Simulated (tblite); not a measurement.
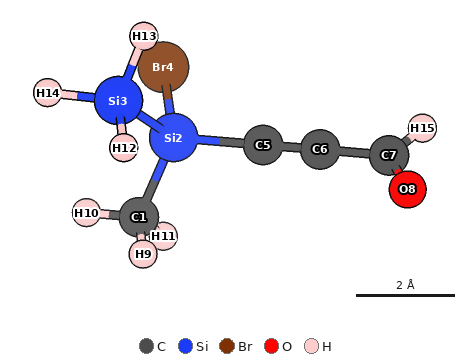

The input geometry (ball-and-stick view, seen at a tilt; atoms are numbered from 1 in the order of the input). Bond lengths as drawn: Br–Si 2.22 Å, C–C 1.20 to 1.45 Å, C–H 1.09 to 1.10 Å, C–O 1.23 Å, C–Si 1.86 to 1.88 Å, H–Si 1.49 Å and Si–Si 2.30 Å.

# C4H7BrOSi2: geometry relaxation (part 1 of 4)

The run: geometry relaxation of C4H7BrOSi2. Method and program: GFN2-xTB geometry optimisation, gas phase (tblite 0.8.0).

It belongs to a series of runs on one base structure; here: H on C replaced by CHO.

### Input
```
{"job": {"kind": "relax", "xc": "GFN2-xTB", "basis": "xTB"}, "charge": 0, "multiplicity": 1}
C     -1.038400    -1.978300     0.161000
Si    -0.561200    -0.326200    -0.541200
Si    -2.103700     1.249800     0.104600
Br    -0.500500    -0.493800    -2.757100
C      1.153100     0.184200     0.032300
C      2.244400     0.513000     0.393100
C      3.562700     0.909600     0.844900
O      3.780100     1.132800     2.036300
H     -1.074300    -1.955600     1.257100
H     -2.040200    -2.283600    -0.188700
H     -0.338300    -2.756500    -0.130800
H     -2.177300     1.355000     1.585900
H     -1.779300     2.592600    -0.445500
H     -3.462300     0.868000    -0.385800
H      4.330800     0.997100     0.069700
```

The first line tells a small driver script what to run in tblite; the rest is the geometry in Å.

Hardware: 1 CPU thread, shared host.

Launch command:
```bash
OMP_NUM_THREADS=1 python <driver script> task.json out
```

### What the program printed
```
step      E/eV     max force
  0    -644.05842    2.304
  1    -644.03057    4.443
  2    -644.17405    0.560
  3    -644.18531    0.696
  4    -644.19797    0.303
  5    -644.20275    0.193
  6    -644.20601    0.181
  7    -644.21065    0.199
  8    -644.21361    0.175
  9    -644.21591    0.112
 10    -644.21753    0.119
 11    -644.21917    0.106
 12    -644.22075    0.128
 13    -644.22223    0.106
 14    -644.22362    0.107
 15    -644.22490    0.096
 16    -644.22606    0.114
 17    -644.22715    0.123
 18    -644.22809    0.102
 19    -644.22889    0.081
 20    -644.22969    0.122
 21    -644.23050    0.131
 22    -644.23121    0.095
 23    -644.23173    0.067
 24    -644.23213    0.080
 25    -644.23254    0.074
 26    -644.23306    0.074
 27    -644.23359    0.066
 28    -644.23402    0.050
 29    -644.23440    0.061
 30    -644.23484    0.065
 31    -644.23543    0.086
 32    -644.23607    0.082
 33    -644.23659    0.072
 34    -644.23696    0.052
 35    -644.23726    0.065
 36    -644.23753    0.059
 37    -644.23774    0.035
 38    -644.23785    0.028
 39    -644.23791    0.018
 40    -644.23797    0.024
 41    -644.23804    0.023
 42    -644.23813    0.025
 43    -644.23820    0.020
 44    -644.23824    0.013
 45    -644.23827    0.013
 46    -644.23829    0.014
 47    -644.23833    0.021
 48    -644.23838    0.025
 49    -644.23845    0.026
 50    -644.23851    0.026
 51    -644.23855    0.019
 52    -644.23858    0.012
 53    -644.23861    0.016
 54    -644.23863    0.015
 55    -644.23865    0.010
 56    -644.23866    0.008
```

### Trajectory as extended XYZ (Å, eV, eV/Å), 54 of the 57 frames kept, from step=0 to step=56
```
15
Properties=species:S:1:pos:R:3:forces:R:3 step=0 energy=-644.05842
C    -1.0384   -1.9783    0.1610   -0.4270  -0.9360   0.3880
Si   -0.5612   -0.3262   -0.5412    0.3570   0.9890   0.4020
Si   -2.1037    1.2498    0.1046   -0.6150   0.6860   0.1810
Br   -0.5005   -0.4938   -2.7571    0.1490  -0.0940  -0.3910
C     1.1531    0.1842    0.0323   -1.7420  -0.7500  -0.6910
C     2.2444    0.5130    0.3931    2.1770   0.6090   0.3250
C     3.5627    0.9096    0.8449   -0.7500   0.1740   2.1720
O     3.7801    1.1328    2.0363   -0.0600  -0.3160  -1.9740
H    -1.0743   -1.9556    1.2571    0.0450   0.0090  -0.3310
H    -2.0402   -2.2836   -0.1887    0.4490   0.1260   0.1220
H    -0.3383   -2.7565   -0.1308   -0.0230  -0.1300   0.0380
H    -2.1773    1.3550    1.5859    0.0600  -0.0730  -0.4280
H    -1.7793    2.5926   -0.4455   -0.0940  -0.3910   0.1460
H    -3.4623    0.8680   -0.3858    0.4370   0.1110   0.1400
H     4.3308    0.9971    0.0697    0.0360  -0.0150  -0.0990
15
Properties=species:S:1:pos:R:3:forces:R:3 step=1 energy=-644.03057
C    -1.0445   -1.9916    0.1666    0.0330  -0.1770   0.0260
Si   -0.5561   -0.3121   -0.5354   -0.3920   0.3010   0.2350
Si   -2.1125    1.2596    0.1072   -0.4280   0.4680   0.1160
Br   -0.4984   -0.4952   -2.7627    0.1240  -0.0750  -0.2650
C     1.1282    0.1735    0.0224    3.9490   0.9800   1.1780
C     2.2755    0.5217    0.3977   -3.9560  -1.2280  -1.6080
C     3.5520    0.9121    0.8759   -0.1820  -0.3150  -2.2290
O     3.7792    1.1283    2.0081    0.7490   0.5130   2.4490
H    -1.0736   -1.9555    1.2523    0.0150  -0.0380  -0.0360
H    -2.0338   -2.2818   -0.1870    0.0970  -0.0110   0.0200
H    -0.3386   -2.7584   -0.1302    0.0140  -0.1920   0.0250
H    -2.1764    1.3540    1.5798    0.0430  -0.0480  -0.2740
H    -1.7806    2.5870   -0.4434   -0.0680  -0.2100   0.0860
H    -3.4561    0.8696   -0.3838    0.2840   0.0800   0.0920
H     4.3313    0.9968    0.0683   -0.2820  -0.0490   0.1850
15
Properties=species:S:1:pos:R:3:forces:R:3 step=2 energy=-644.17405
C    -1.0455   -1.9954    0.1678    0.1560   0.0070  -0.0550
Si   -0.5577   -0.3074   -0.5328   -0.0760   0.2760   0.3240
Si   -2.1170    1.2646    0.1084   -0.3210   0.3620   0.0880
Br   -0.4972   -0.4959   -2.7655    0.1310  -0.0630  -0.1830
C     1.1497    0.1779    0.0283   -0.0940  -0.2220  -0.1530
C     2.2551    0.5152    0.3879    0.2240   0.0490  -0.1300
C     3.5487    0.9105    0.8670   -0.1860  -0.0890  -0.5190
O     3.7841    1.1308    2.0190    0.2450   0.1170   0.4900
H    -1.0734   -1.9557    1.2512    0.0090  -0.0530   0.0370
H    -2.0319   -2.2815   -0.1865    0.0100  -0.0450  -0.0070
H    -0.3386   -2.7600   -0.1299    0.0220  -0.2030   0.0220
H    -2.1760    1.3535    1.5768    0.0300  -0.0330  -0.1920
H    -1.7813    2.5846   -0.4425   -0.0560  -0.1150   0.0550
H    -3.4530    0.8704   -0.3828    0.1990   0.0650   0.0660
H     4.3295    0.9965    0.0692   -0.2920  -0.0530   0.1580
15
Properties=species:S:1:pos:R:3:forces:R:3 step=3 energy=-644.18531
C    -1.0434   -1.9962    0.1673    0.1190   0.0260  -0.0390
Si   -0.5588   -0.3022   -0.5274   -0.1420   0.1900   0.2040
Si   -2.1226    1.2709    0.1100   -0.2030   0.2460   0.0580
Br   -0.4950   -0.4970   -2.7688    0.1220  -0.0480  -0.0840
C     1.1491    0.1745    0.0262    0.3020  -0.0870  -0.0150
C     2.2580    0.5157    0.3853   -0.2350  -0.0840  -0.2350
C     3.5452    0.9091    0.8598    0.1110   0.1420   0.6720
O     3.7881    1.1326    2.0262   -0.0300  -0.1020  -0.6090
H    -1.0732   -1.9565    1.2514    0.0140  -0.0590   0.0170
H    -2.0314   -2.2821   -0.1865    0.0400  -0.0310  -0.0040
H    -0.3383   -2.7633   -0.1296    0.0200  -0.1690   0.0190
H    -2.1754    1.3529    1.5734    0.0180  -0.0180  -0.0950
H    -1.7823    2.5824   -0.4415   -0.0390  -0.0100   0.0170
H    -3.4495    0.8715   -0.3817    0.0960   0.0420   0.0310
H     4.3250    0.9956    0.0716   -0.1920  -0.0380   0.0610
15
Properties=species:S:1:pos:R:3:forces:R:3 step=4 energy=-644.19797
C    -1.0406   -1.9974    0.1667    0.0870   0.0540  -0.0280
Si   -0.5615   -0.2945   -0.5199   -0.1330   0.0850   0.0760
Si   -2.1306    1.2801    0.1122   -0.0370   0.0830   0.0110
Br   -0.4914   -0.4986   -2.7730    0.1090  -0.0270   0.0400
C     1.1532    0.1705    0.0242   -0.1520  -0.1970  -0.1530
C     2.2571    0.5149    0.3795    0.2080   0.0630   0.0070
C     3.5431    0.9099    0.8636    0.0300   0.0540   0.2970
O     3.7914    1.1327    2.0234   -0.0260  -0.0450  -0.2500
H    -1.0729   -1.9580    1.2516    0.0220  -0.0660   0.0010
H    -2.0299   -2.2829   -0.1864    0.0650  -0.0180  -0.0020
H    -0.3378   -2.7684   -0.1289    0.0120  -0.1130   0.0170
H    -2.1747    1.3521    1.5688    0.0010   0.0050   0.0470
H    -1.7837    2.5800   -0.4403   -0.0140   0.1380  -0.0340
H    -3.4448    0.8731   -0.3801   -0.0540   0.0100  -0.0170
H     4.3186    0.9944    0.0744   -0.1190  -0.0250  -0.0100
15
Properties=species:S:1:pos:R:3:forces:R:3 step=5 energy=-644.20275
C    -1.0377   -1.9971    0.1660    0.0540   0.0090  -0.0060
Si   -0.5654   -0.2892   -0.5150   -0.0900   0.0190  -0.0120
Si   -2.1352    1.2861    0.1135    0.0240   0.0300  -0.0100
Br   -0.4877   -0.4999   -2.7743    0.0960  -0.0140   0.1020
C     1.1544    0.1655    0.0211   -0.0100  -0.1250  -0.0960
C     2.2584    0.5151    0.3761    0.0230   0.0090   0.0120
C     3.5420    0.9105    0.8667   -0.0240  -0.0110  -0.0050
O     3.7933    1.1327    2.0216    0.0030   0.0080   0.0530
H    -1.0723   -1.9599    1.2516    0.0290  -0.0630  -0.0170
H    -2.0280   -2.2836   -0.1864    0.0830  -0.0060  -0.0010
H    -0.3373   -2.7729   -0.1283   -0.0010  -0.0480   0.0160
H    -2.1743    1.3518    1.5675   -0.0080   0.0170   0.1050
H    -1.7846    2.5815   -0.4403   -0.0080   0.1870  -0.0490
H    -3.4436    0.8741   -0.3797   -0.1160   0.0000  -0.0360
H     4.3133    0.9933    0.0756   -0.0550  -0.0120  -0.0560
15
Properties=species:S:1:pos:R:3:forces:R:3 step=6 energy=-644.20601
C    -1.0347   -1.9968    0.1654    0.0270  -0.0260   0.0120
Si   -0.5695   -0.2853   -0.5118   -0.0210  -0.0270  -0.0540
Si   -2.1380    1.2909    0.1142    0.0270   0.0310  -0.0160
Br   -0.4834   -0.5011   -2.7734    0.0850  -0.0070   0.1230
C     1.1559    0.1601    0.0175    0.0490  -0.0770  -0.0620
C     2.2588    0.5150    0.3738   -0.0800  -0.0240   0.0280
C     3.5408    0.9107    0.8686   -0.0460  -0.0380  -0.1210
O     3.7948    1.1329    2.0215    0.0000   0.0220   0.1460
H    -1.0713   -1.9623    1.2513    0.0350  -0.0550  -0.0200
H    -2.0251   -2.2842   -0.1865    0.0780  -0.0020  -0.0050
H    -0.3370   -2.7768   -0.1276    0.0010  -0.0020   0.0100
H    -2.1742    1.3519    1.5684   -0.0120   0.0250   0.1070
H    -1.7855    2.5857   -0.4412   -0.0140   0.1760  -0.0410
H    -3.4448    0.8748   -0.3801   -0.1180   0.0060  -0.0340
H     4.3087    0.9924    0.0754   -0.0130  -0.0020  -0.0740
15
Properties=species:S:1:pos:R:3:forces:R:3 step=7 energy=-644.21065
C    -1.0294   -1.9970    0.1647   -0.0060  -0.0600   0.0310
Si   -0.5760   -0.2801   -0.5082    0.0850  -0.0830  -0.0740
Si   -2.1418    1.2992    0.1149    0.0000   0.0530  -0.0130
Br   -0.4748   -0.5030   -2.7691    0.0650   0.0000   0.1160
C     1.1586    0.1499    0.0104    0.0840  -0.0130  -0.0190
C     2.2579    0.5145    0.3711   -0.1640  -0.0580   0.0620
C     3.5384    0.9106    0.8708   -0.0560  -0.0530  -0.1830
O     3.7964    1.1333    2.0224   -0.0240   0.0180   0.1440
H    -1.0690   -1.9673    1.2505    0.0410  -0.0370  -0.0060
H    -2.0191   -2.2852   -0.1867    0.0440  -0.0040  -0.0160
H    -0.3365   -2.7828   -0.1263    0.0210   0.0520  -0.0070
H    -2.1743    1.3526    1.5722   -0.0160   0.0340   0.0560
H    -1.7871    2.5962   -0.4434   -0.0340   0.1100  -0.0090
H    -3.4492    0.8761   -0.3813   -0.0690   0.0320  -0.0120
H     4.3014    0.9909    0.0734    0.0290   0.0100  -0.0700
15
Properties=species:S:1:pos:R:3:forces:R:3 step=8 energy=-644.21361
C    -1.0258   -1.9978    0.1648   -0.0180  -0.0580   0.0310
Si   -0.5789   -0.2784   -0.5072    0.1110  -0.0880  -0.0410
Si   -2.1442    1.3055    0.1151   -0.0200   0.0580  -0.0070
Br   -0.4677   -0.5042   -2.7638    0.0540  -0.0010   0.0730
C     1.1606    0.1423    0.0047    0.0600   0.0120  -0.0010
C     2.2557    0.5135    0.3712   -0.1410  -0.0610   0.0830
C     3.5363    0.9099    0.8712   -0.0450  -0.0430  -0.1370
O     3.7964    1.1333    2.0233   -0.0460   0.0000   0.0480
H    -1.0667   -1.9714    1.2500    0.0420  -0.0240   0.0160
H    -2.0143   -2.2860   -0.1872    0.0050  -0.0120  -0.0240
H    -0.3357   -2.7859   -0.1256    0.0460   0.0640  -0.0220
H    -2.1747    1.3539    1.5759   -0.0170   0.0390  -0.0080
H    -1.7889    2.6056   -0.4451   -0.0510   0.0440   0.0210
H    -3.4536    0.8776   -0.3824   -0.0090   0.0570   0.0110
H     4.2970    0.9901    0.0707    0.0290   0.0130  -0.0430
15
Properties=species:S:1:pos:R:3:forces:R:3 step=10 energy=-644.21753
C    -1.0222   -2.0009    0.1661   -0.0100  -0.0150   0.0100
Si   -0.5780   -0.2808   -0.5072    0.0040  -0.0140   0.0620
Si   -2.1470    1.3150    0.1148    0.0070   0.0040  -0.0070
Br   -0.4560   -0.5060   -2.7540    0.0440  -0.0130  -0.0340
C     1.1628    0.1327   -0.0031   -0.0340   0.0030   0.0090
C     2.2496    0.5102    0.3768    0.0120  -0.0300   0.0600
C     3.5323    0.9076    0.8685   -0.0070  -0.0040   0.0200
O     3.7929    1.1325    2.0224   -0.0440  -0.0240  -0.1080
H    -1.0616   -1.9779    1.2507    0.0280  -0.0160   0.0360
H    -2.0087   -2.2879   -0.1891   -0.0310  -0.0300  -0.0160
H    -0.3316   -2.7865   -0.1262    0.0710   0.0390  -0.0350
H    -2.1762    1.3577    1.5798   -0.0150   0.0430  -0.0820
H    -1.7940    2.6196   -0.4459   -0.0620  -0.0270   0.0480
H    -3.4595    0.8827   -0.3831    0.0570   0.0790   0.0330
H     4.2928    0.9898    0.0653   -0.0180   0.0050   0.0060
15
Properties=species:S:1:pos:R:3:forces:R:3 step=11 energy=-644.21917
C    -1.0212   -2.0030    0.1672   -0.0010   0.0020   0.0000
Si   -0.5769   -0.2826   -0.5058   -0.0680   0.0230   0.0780
Si   -2.1479    1.3191    0.1144    0.0410  -0.0360  -0.0150
Br   -0.4500   -0.5070   -2.7507    0.0390  -0.0160  -0.0580
C     1.1632    0.1292   -0.0058   -0.0650  -0.0050   0.0180
C     2.2465    0.5076    0.3811    0.0600  -0.0210   0.0160
C     3.5300    0.9062    0.8662    0.0090   0.0070   0.0630
O     3.7903    1.1317    2.0202   -0.0160  -0.0160  -0.0980
H    -1.0586   -1.9810    1.2520    0.0160  -0.0210   0.0240
H    -2.0072   -2.2896   -0.1905   -0.0200  -0.0360   0.0000
H    -0.3278   -2.7851   -0.1275    0.0600   0.0280  -0.0310
H    -2.1773    1.3607    1.5790   -0.0130   0.0430  -0.0730
H    -1.7981    2.6246   -0.4448   -0.0530  -0.0240   0.0420
H    -3.4603    0.8873   -0.3824    0.0480   0.0720   0.0260
H     4.2908    0.9899    0.0631   -0.0370  -0.0010   0.0080
15
Properties=species:S:1:pos:R:3:forces:R:3 step=12 energy=-644.22075
C    -1.0203   -2.0053    0.1683    0.0060   0.0110  -0.0060
Si   -0.5771   -0.2838   -0.5028   -0.1090   0.0400   0.0540
Si   -2.1483    1.3228    0.1137    0.0680  -0.0630  -0.0220
Br   -0.4430   -0.5084   -2.7486    0.0310  -0.0150  -0.0530
C     1.1632    0.1257   -0.0080   -0.0740  -0.0050   0.0350
C     2.2437    0.5043    0.3854    0.0680  -0.0220  -0.0360
C     3.5276    0.9047    0.8641    0.0160   0.0080   0.0670
O     3.7876    1.1309    2.0174    0.0190   0.0010  -0.0380
H    -1.0552   -1.9846    1.2537    0.0030  -0.0290   0.0040
H    -2.0060   -2.2920   -0.1917    0.0030  -0.0410   0.0210
H    -0.3228   -2.7833   -0.1294    0.0390   0.0270  -0.0240
H    -2.1786    1.3645    1.5767   -0.0100   0.0420  -0.0410
H    -1.8033    2.6291   -0.4429   -0.0370  -0.0070   0.0280
H    -3.4601    0.8934   -0.3811    0.0200   0.0560   0.0110
H     4.2880    0.9899    0.0610   -0.0450  -0.0040  -0.0020
15
Properties=species:S:1:pos:R:3:forces:R:3 step=13 energy=-644.22223
C    -1.0192   -2.0074    0.1693    0.0100   0.0130  -0.0080
Si   -0.5792   -0.2841   -0.4990   -0.1010   0.0330   0.0030
Si   -2.1476    1.3255    0.1126    0.0690  -0.0610  -0.0230
Br   -0.4355   -0.5101   -2.7475    0.0200  -0.0120  -0.0250
C     1.1624    0.1224   -0.0092   -0.0660   0.0040   0.0560
C     2.2415    0.5004    0.3884    0.0460  -0.0290  -0.0750
C     3.5254    0.9032    0.8625    0.0120   0.0000   0.0400
O     3.7858    1.1303    2.0148    0.0500   0.0200   0.0360
H    -1.0519   -1.9887    1.2553   -0.0070  -0.0360  -0.0170
H    -2.0047   -2.2951   -0.1925    0.0250  -0.0460   0.0390
H    -0.3173   -2.7809   -0.1317    0.0160   0.0310  -0.0160
H    -2.1801    1.3691    1.5737   -0.0050   0.0390  -0.0010
H    -1.8090    2.6333   -0.4404   -0.0160   0.0130   0.0120
H    -3.4594    0.9004   -0.3797   -0.0110   0.0360  -0.0050
H     4.2844    0.9899    0.0589   -0.0400  -0.0050  -0.0150
15
Properties=species:S:1:pos:R:3:forces:R:3 step=14 energy=-644.22362
C    -1.0181   -2.0092    0.1701    0.0100   0.0100  -0.0070
Si   -0.5830   -0.2839   -0.4954   -0.0500   0.0080  -0.0550
Si   -2.1457    1.3270    0.1113    0.0370  -0.0280  -0.0150
Br   -0.4282   -0.5119   -2.7469    0.0080  -0.0070   0.0080
C     1.1606    0.1195   -0.0090   -0.0490   0.0180   0.0760
C     2.2401    0.4960    0.3896    0.0140  -0.0340  -0.0880
C     3.5235    0.9018    0.8619    0.0010  -0.0130   0.0030
O     3.7850    1.1301    2.0130    0.0620   0.0300   0.0820
H    -1.0489   -1.9933    1.2566   -0.0120  -0.0380  -0.0290
H    -2.0030   -2.2990   -0.1925    0.0390  -0.0500   0.0480
H    -0.3117   -2.7780   -0.1342   -0.0020   0.0330  -0.0110
H    -2.1815    1.3741    1.5707    0.0010   0.0330   0.0310
H    -1.8147    2.6373   -0.4378    0.0040   0.0240  -0.0030
H    -3.4590    0.9077   -0.3784   -0.0330   0.0180  -0.0190
H     4.2802    0.9898    0.0567   -0.0280  -0.0030  -0.0220
15
Properties=species:S:1:pos:R:3:forces:R:3 step=15 energy=-644.22490
C    -1.0169   -2.0105    0.1707    0.0090   0.0040  -0.0070
Si   -0.5872   -0.2837   -0.4934    0.0150  -0.0190  -0.0920
Si   -2.1433    1.3277    0.1098   -0.0170   0.0220   0.0020
Br   -0.4216   -0.5137   -2.7464   -0.0020  -0.0040   0.0290
C     1.1577    0.1174   -0.0071   -0.0290   0.0300   0.0870
C     2.2392    0.4914    0.3891   -0.0110  -0.0330  -0.0680
C     3.5221    0.9004    0.8620   -0.0080  -0.0210  -0.0230
O     3.7854    1.1304    2.0123    0.0510   0.0260   0.0760
H    -1.0465   -1.9981    1.2572   -0.0110  -0.0340  -0.0290
H    -2.0009   -2.3036   -0.1915    0.0370  -0.0540   0.0460
H    -0.3067   -2.7747   -0.1367   -0.0080   0.0290  -0.0090
H    -2.1828    1.3793    1.5685    0.0080   0.0250   0.0430
H    -1.8198    2.6412   -0.4354    0.0200   0.0240  -0.0120
H    -3.4591    0.9147   -0.3776   -0.0390   0.0040  -0.0250
H     4.2759    0.9897    0.0543   -0.0160   0.0000  -0.0170
15
Properties=species:S:1:pos:R:3:forces:R:3 step=16 energy=-644.22606
C    -1.0156   -2.0114    0.1709    0.0070  -0.0020  -0.0080
Si   -0.5908   -0.2839   -0.4933    0.0590  -0.0300  -0.0930
Si   -2.1414    1.3285    0.1084   -0.0670   0.0640   0.0190
Br   -0.4158   -0.5153   -2.7454   -0.0080  -0.0030   0.0280
C     1.1541    0.1162   -0.0038   -0.0120   0.0360   0.0870
C     2.2388    0.4869    0.3875   -0.0180  -0.0230  -0.0240
C     3.5209    0.8989    0.8624   -0.0100  -0.0210  -0.0310
O     3.7864    1.1309    2.0122    0.0230   0.0100   0.0270
H    -1.0446   -2.0030    1.2572   -0.0050  -0.0220  -0.0190
H    -1.9984   -2.3088   -0.1897    0.0230  -0.0550   0.0330
H    -0.3024   -2.7712   -0.1392   -0.0020   0.0150  -0.0100
H    -2.1838    1.3845    1.5674    0.0140   0.0160   0.0370
H    -1.8238    2.6451   -0.4336    0.0320   0.0160  -0.0170
H    -3.4599    0.9210   -0.3774   -0.0310  -0.0030  -0.0250
H     4.2718    0.9896    0.0519   -0.0050   0.0030  -0.0050
15
Properties=species:S:1:pos:R:3:forces:R:3 step=17 energy=-644.22715
C    -1.0142   -2.0122    0.1710    0.0050  -0.0080  -0.0100
Si   -0.5934   -0.2847   -0.4950    0.0620  -0.0170  -0.0540
Si   -2.1407    1.3304    0.1075   -0.0910   0.0780   0.0290
Br   -0.4105   -0.5169   -2.7440   -0.0090  -0.0050   0.0060
C     1.1501    0.1155    0.0011   -0.0040   0.0340   0.0760
C     2.2385    0.4822    0.3857   -0.0120  -0.0080   0.0280
C     3.5197    0.8972    0.8628   -0.0050  -0.0140  -0.0240
O     3.7878    1.1316    2.0120   -0.0090  -0.0110  -0.0350
H    -1.0429   -2.0081    1.2569    0.0060  -0.0050  -0.0050
H    -1.9955   -2.3149   -0.1874    0.0040  -0.0520   0.0150
H    -0.2983   -2.7676   -0.1417    0.0100  -0.0030  -0.0130
H    -2.1844    1.3897    1.5672    0.0180   0.0080   0.0210
H    -1.8269    2.6493   -0.4322    0.0400   0.0060  -0.0190
H    -3.4615    0.9269   -0.3778   -0.0190  -0.0060  -0.0210
H     4.2678    0.9895    0.0496    0.0050   0.0040   0.0070
```

Cost: the GFN2-xTB geometry optimisation behind this (15 atoms in its input) took 0.9 s of wall time on one thread of Arm Neoverse N1, with a peak memory of 0.18 GiB. The machine was shared with other jobs.
